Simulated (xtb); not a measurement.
**Energy and gradient calculation of BSiH$_{4}$ClO**

BSiH$_{4}$ClO, computed with GFN2-xTB (xtb 6.7.1 later snapshot).

The geometry comes from this level: GFN2-xTB.

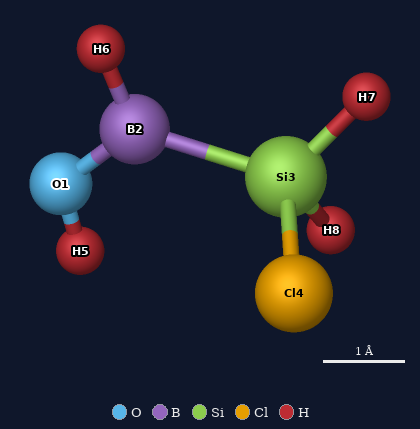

*The structure as given in the input (ball-and-stick view, seen at a tilt; atoms are numbered from 1 in the order of the input).*

The input (start.xyz):
```
8

O     -1.56077000     0.95533000     0.66039000
B     -0.23796000     0.87484000     0.56902000
Si     0.70846000    -0.49750000    -0.50573000
Cl     0.74096000    -2.26342000     0.53201000
H     -2.10326000     0.31244000     0.19970000
H      0.31469000     1.71360000     1.18551000
H      2.10603000    -0.24588000    -0.87191000
H      0.03185000    -0.84939000    -1.76899000
```

File xcontrol:
```
$chrg 0
$spin 0
$end
```

Launched with:
```bash
xtb --acc 0.0001 --input xcontrol --grad -- start.xyz | tee xtb.out
```

What the program printed:
```
* xtb version 6.7.1
   ID    Z sym.   atoms
    1    8 O      1
    2    5 B      2
    3   14 Si     3
    4   17 Cl     4
    5    1 H      5-8

           -------------------------------------------------
          |                Calculation Setup                |
           -------------------------------------------------

          program call               : xtb --acc 0.0001 --input xcontrol --grad -- start.xyz
          coordinate file            : start.xyz
          omp threads                :                     1

           -------------------------------------------------
          |                 G F N 2 - x T B                 |
           -------------------------------------------------

      * Hamiltonian:
        H0-scaling (s, p, d)           1.850000    2.230000    2.230000
        zeta-weighting                 0.500000
      * Dispersion:
        s8                             2.700000
        a1                             0.520000
        a2                             5.000000
        s9                             5.000000
      * Repulsion:
        kExp                           1.500000    1.000000
        rExp                           1.000000
      * Coulomb:
        alpha                          2.000000
        third order                    shell-resolved
        anisotropic                    true
        a3                             3.000000
        a5                             4.000000
        cn-shift                       1.200000
        cn-exp                         4.000000
        max-rad                        5.000000

          ...................................................
          :                      SETUP                      :
          :.................................................:
          :  # basis functions                  32          :
          :  # atomic orbitals                  30          :
          :  # shells                           14          :
          :  # electrons                        24          :
          :  max. iterations                   250          :
          :  Hamiltonian                  GFN2-xTB          :
          :  restarted?                      false          :
          :  GBSA solvation                  false          :
          :  PC potential                    false          :
          :  electronic temp.          300.0000000     K    :
          :  accuracy                    0.0001000          :
          :  -> integral cutoff          0.6500000E+02      :
          :  -> integral neglect         0.1000000E-11      :
          :  -> SCF convergence          0.1000000E-09 Eh   :
          :  -> wf. convergence          0.1000000E-07 e    :
          :  Broyden damping             0.4000000          :
          :  net charge                          0          :
          :  unpaired electrons                  0          :
          ...................................................

 iter      E             dE          RMSdq      gap      omega  full diag
   1    -13.6295685 -0.136296E+02  0.912E+00    3.84       0.0  T
   2    -13.7490956 -0.119527E+00  0.549E+00    3.20       1.0  T
   3    -13.7540647 -0.496912E-02  0.284E+00    3.51       1.0  T
   4    -13.7583189 -0.425415E-02  0.190E+00    3.34       1.0  T
   5    -13.7652378 -0.691890E-02  0.101E+00    3.45       1.0  T
   6    -13.7661943 -0.956555E-03  0.280E-01    3.52       1.0  T
   7    -13.7662037 -0.938726E-05  0.231E-01    3.49       1.0  T
   8    -13.7663533 -0.149617E-03  0.534E-02    3.51       1.0  T
   9    -13.7663558 -0.248602E-05  0.384E-02    3.51       1.0  T
  10    -13.7663603 -0.449561E-05  0.160E-02    3.51       2.2  T
  11    -13.7663609 -0.625944E-06  0.884E-03    3.51       4.0  T
  12    -13.7663611 -0.161609E-06  0.363E-03    3.51       9.7  T
  13    -13.7663612 -0.510718E-07  0.192E-03    3.51      18.4  T
  14    -13.7663612 -0.800503E-08  0.791E-04    3.51      44.7  T
  15    -13.7663612 -0.223352E-08  0.351E-04    3.51     100.9  T
  16    -13.7663612  0.227665E-09  0.255E-04    3.51     138.4  T
  17    -13.7663612 -0.270159E-09  0.348E-05    3.51    1016.8  T
  18    -13.7663612 -0.802558E-11  0.134E-05    3.51    2643.8  T
  19    -13.7663612 -0.198952E-12  0.676E-06    3.51    5227.9  T
  20    -13.7663612 -0.230926E-12  0.681E-07    3.51   51910.0  T
  21    -13.7663612 -0.159872E-13  0.283E-07    3.51  100000.0  T
  22    -13.7663612 -0.710543E-14  0.853E-08    3.51  100000.0  T
  23    -13.7663612  0.000000E+00  0.997E-08    3.51  100000.0  T

   *** convergence criteria satisfied after 23 iterations ***

         #    Occupation            Energy/Eh            Energy/eV
      -------------------------------------------------------------
         1        2.0000           -1.0482752             -28.5250
       ...           ...                  ...                  ...
         6        2.0000           -0.5118700             -13.9287
         7        2.0000           -0.4741898             -12.9034
         8        2.0000           -0.4500728             -12.2471
         9        2.0000           -0.4473756             -12.1737
        10        2.0000           -0.4317618             -11.7488
        11        2.0000           -0.4182734             -11.3818
        12        2.0000           -0.3804690             -10.3531 (HOMO)
        13                         -0.2513793              -6.8404 (LUMO)
        14                         -0.1858527              -5.0573
        15                         -0.1678062              -4.5662
        16                         -0.1500381              -4.0827
        17                         -0.0637523              -1.7348
       ...                                ...                  ...
        30                          0.7539805              20.5169
      -------------------------------------------------------------
                  HL-Gap            0.1290897 Eh            3.5127 eV
             Fermi-level           -0.3159241 Eh           -8.5967 eV

 SCC (total)                   0 d,  0 h,  0 min,  0.007 sec
 SCC setup                      ...        0 min,  0.000 sec (  0.949%)
 Dispersion                     ...        0 min,  0.000 sec (  0.361%)
 classical contributions        ...        0 min,  0.000 sec (  0.093%)
 integral evaluation            ...        0 min,  0.001 sec (  9.946%)
 iterations                     ...        0 min,  0.005 sec ( 70.236%)
 molecular gradient             ...        0 min,  0.001 sec ( 17.244%)
 printout                       ...        0 min,  0.000 sec (  0.980%)

         :::::::::::::::::::::::::::::::::::::::::::::::::::::
         ::                     SUMMARY                     ::
         :::::::::::::::::::::::::::::::::::::::::::::::::::::
         :: total energy             -13.691299037007 Eh    ::
         :: gradient norm              0.000982335681 Eh/a0 ::
         :: HOMO-LUMO gap              3.512709309143 eV    ::
         ::.................................................::
         :: SCC energy               -13.766357578273 Eh    ::
         :: -> isotropic ES            0.053449084005 Eh    ::
         :: -> anisotropic ES          0.001973030240 Eh    ::
         :: -> anisotropic XC         -0.000226423592 Eh    ::
         :: -> dispersion             -0.004405353944 Eh    ::
         :: repulsion energy           0.075058541266 Eh    ::
         :: add. restraining           0.000000000000 Eh    ::
         :: total charge              -0.000000000000 e     ::
         :::::::::::::::::::::::::::::::::::::::::::::::::::::

           -------------------------------------------------
          |                Property Printout                |
           -------------------------------------------------

    * Orbital Energies and Occupations

         #    Occupation            Energy/Eh            Energy/eV
      -------------------------------------------------------------
         1        2.0000           -1.0482752             -28.5250
         2        2.0000           -0.7137931             -19.4233
         3        2.0000           -0.7011641             -19.0796
         4        2.0000           -0.6081727             -16.5492
         5        2.0000           -0.5301353             -14.4257
         6        2.0000           -0.5118700             -13.9287
         7        2.0000           -0.4741898             -12.9034
         8        2.0000           -0.4500728             -12.2471
         9        2.0000           -0.4473756             -12.1737
        10        2.0000           -0.4317618             -11.7488
        11        2.0000           -0.4182734             -11.3818
        12        2.0000           -0.3804690             -10.3531 (HOMO)
        13                         -0.2513793              -6.8404 (LUMO)
        14                         -0.1858527              -5.0573
        15                         -0.1678062              -4.5662
        16                         -0.1500381              -4.0827
        17                         -0.0637523              -1.7348
        18                         -0.0273608              -0.7445
        19                          0.0085093               0.2316
        20                          0.0334297               0.9097
        21                          0.0335325               0.9125
        22                          0.0436001               1.1864
        23                          0.0495938               1.3495
       ...                                ...                  ...
        30                          0.7539805              20.5169
      -------------------------------------------------------------
                  HL-Gap            0.1290897 Eh            3.5127 eV
             Fermi-level           -0.3159241 Eh           -8.5967 eV

     #   Z          covCN         q      C6AA      α(0)
     1   8          1.594    -0.405    20.983     6.182
     2   5          2.656     0.253    17.832     7.112
     3  14          3.568     0.431   100.386    19.277
     4  17          0.803    -0.300   108.632    15.944
     5   1          0.806     0.302     0.715     1.328
     6   1          0.936    -0.091     5.260     3.586
     7   1          0.917    -0.092     5.280     3.594
     8   1          0.915    -0.098     5.508     3.671

 Mol. C6AA /au·bohr⁶  :       1350.856086
 Mol. C8AA /au·bohr⁸  :      50436.974861
 Mol. α(0) /au        :         60.692755

Wiberg/Mayer (AO) data.
largest (>0.10) Wiberg bond orders for each atom

 ---------------------------------------------------------------------------
     #   Z sym  total        # sym  WBO       # sym  WBO       # sym  WBO
 ---------------------------------------------------------------------------
     1   8      2.283 --     2      1.388     5      0.886
     2   5      3.329 --     1      1.388     6      0.969     3      0.857
     3  14      3.692 --     4      1.047     7      0.896     8      0.895
                             2      0.857
     4  17      1.141 --     3      1.047
     5   1      0.909 --     1      0.886
     6   1      0.992 --     2      0.969
     7   1      0.992 --     3      0.896
     8   1      0.990 --     3      0.895
 ---------------------------------------------------------------------------

Topologies differ in total number of bonds
Writing topology from bond orders to xtbtopo.mol

molecular dipole:
                 x           y           z       tot (Debye)
 q only:       -0.387       0.648      -0.557
   full:       -0.559       0.510      -0.486       2.286
molecular quadrupole (traceless):
                xx          xy          yy          xz          yz          zz
 q only:        4.433       3.775      -5.852       0.662       0.033       1.419
  q+dip:        5.731       4.073      -6.628       1.613       0.516       0.897
   full:        5.105       3.838      -6.142       1.589      -0.837       1.037

           -------------------------------------------------
          | TOTAL ENERGY              -13.691299037007 Eh   |
          | GRADIENT NORM               0.000982335681 Eh/α |
          | HOMO-LUMO GAP               3.512709309143 eV   |
           -------------------------------------------------

------------------------------------------------------------------------
------------------------------------------------------------------------
 total:
 *  cpu-time:     0 d,  0 h,  0 min,  0.014 sec
 * ratio c/w:     1.000 speedup
 SCF:
 *  cpu-time:     0 d,  0 h,  0 min,  0.007 sec
 * ratio c/w:     1.000 speedup
```

Standard error:
```
normal termination of xtb
```

Key numbers:

```json
{"quantity": "outcome", "value": "converged"}
{"quantity": "electrons treated", "value": "24"}
{"quantity": "total energy", "value": "−13.691299 hartree"}
{"quantity": "dispersion energy", "value": "−0.004405 hartree"}
{"quantity": "basis functions", "value": "32"}
{"quantity": "largest force", "value": "0.036 eV/Å"}
{"quantity": "HOMO", "value": "−10.35 eV"}
{"quantity": "LUMO", "value": "−6.84 eV"}
{"quantity": "dipole moment", "value": "2.29 D"}
{"quantity": "hardware", "value": "1 thread of Arm Neoverse V1, 24 GiB of memory available, shared host"}
{"quantity": "peak memory", "value": "0.074 GiB"}
```

Settings chosen away from the usual ones: method = gfn2-xtb; task = gradient; x = {"accuracy": 0.0001}.
